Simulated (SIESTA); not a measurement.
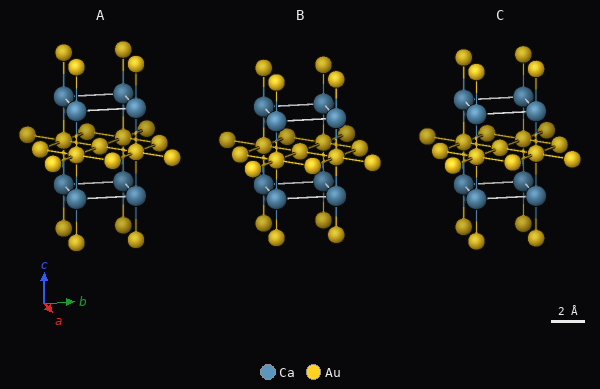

3 geometries from one relaxation of solid CaAu₂ (a generated structure, set up in P4/mmm), in shuffled order. The picture is a ball-and-stick view of the cell of the calculation, seen slightly off an axis.

The run lets cell and atoms move.

Theory: SIESTA 5.4.2, Kohn-Sham DFT of a periodic cell, PBEsol, PseudoDojo 0.4 standard, converted to PSML. Set-up: k-point mesh 5 × 5 × 4; occupations fermi-dirac; smearing width 0.05 eV; basis SZP; no spin polarisation.

Question: Put them in the order of the run, from the start to the converged end.

Answer: B, C, A. They are steps 0, 2, 6, at +0.812 eV per cell of the calculation, +63.9 meV per cell of the calculation relative to the last. No atom moves by more than 0.005 Å relative to the cell. Cell: a = b 3.807 → 3.794 Å (−0.3 %), c 4.992 → 5.646 Å (+13.1 %). Volume +12.4 %. Among the contacts that change: Au–Ca 2.496 → 2.823 Å, Au–Au 2.692 → 2.683 Å. The space group stays P4/mmm (No. 123). Over 6 geometry steps the energy falls by 0.812 eV per cell of the calculation. All forces vanish by symmetry, so only the cell relaxes. Pressure: 11.07 GPa at the start and 0.03 GPa at the end. Cost: 3.4 min on 1 thread of Arm Neoverse V2 (shared host), peak memory 0.47 GiB.
